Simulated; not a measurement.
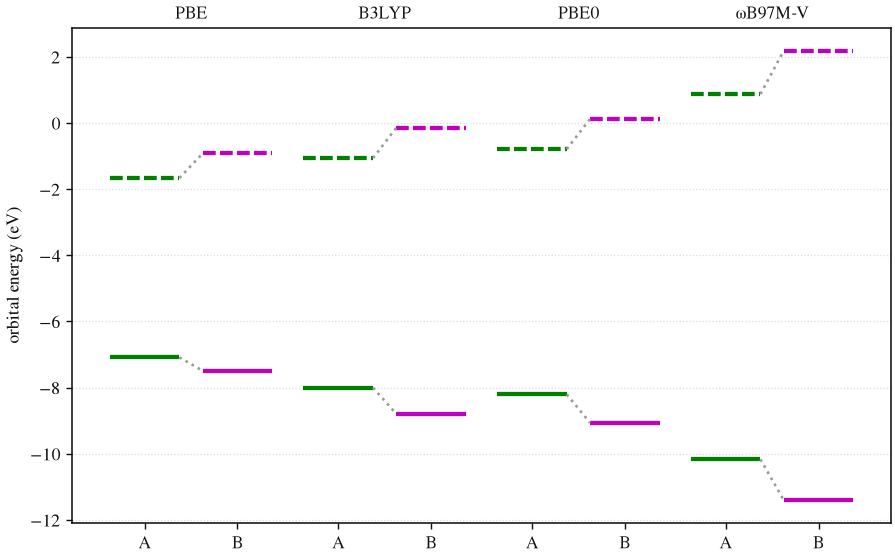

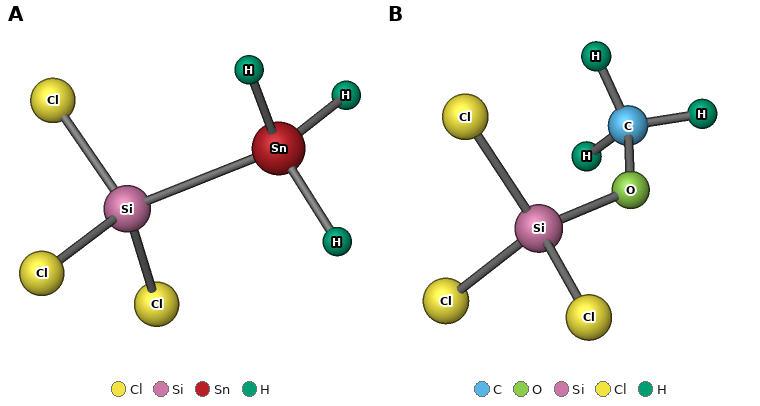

One change: A, SnSiH₃Cl₃ (SMILES Cl[Si](Cl)(Cl)[SnH3]), becomes B, CH₃Cl₃OSi (SMILES CO[Si](Cl)(Cl)Cl). SnH₃ on Si is replaced by CH₃O (bound through O). HOMO (solid) and LUMO (dashed) computed in def2-TZVPP at PBE0-D4/def2-TZVP geometries, both minima by their frequencies, gas phase. Empty levels above zero depend strongly on the basis.

> What does the change do to HOMO and LUMO?

PBE: the HOMO falls by 0.40 eV, the LUMO rises by 0.74 eV, and the separation goes from 5.42 to 6.57 eV. B3LYP: the HOMO falls by 0.79 eV, the LUMO rises by 0.92 eV, and the separation goes from 6.94 to 8.65 eV. PBE0: the HOMO falls by 0.86 eV, the LUMO rises by 0.91 eV, and the separation goes from 7.42 to 9.19 eV. ωB97M-V: the HOMO falls by 1.23 eV, the LUMO rises by 1.30 eV, and the separation goes from 11.05 to 13.58 eV.

> Do the functionals agree on the effect?

They agree on the direction for both levels; the HOMO shift lies between −1.23 and −0.40 eV and the LUMO shift between 0.74 and 1.30 eV, while the separations themselves differ by up to 7.0 eV between functionals.

Note: core potentials past krypton; spin-orbit coupling is left out, and with Sn it can shift these values.
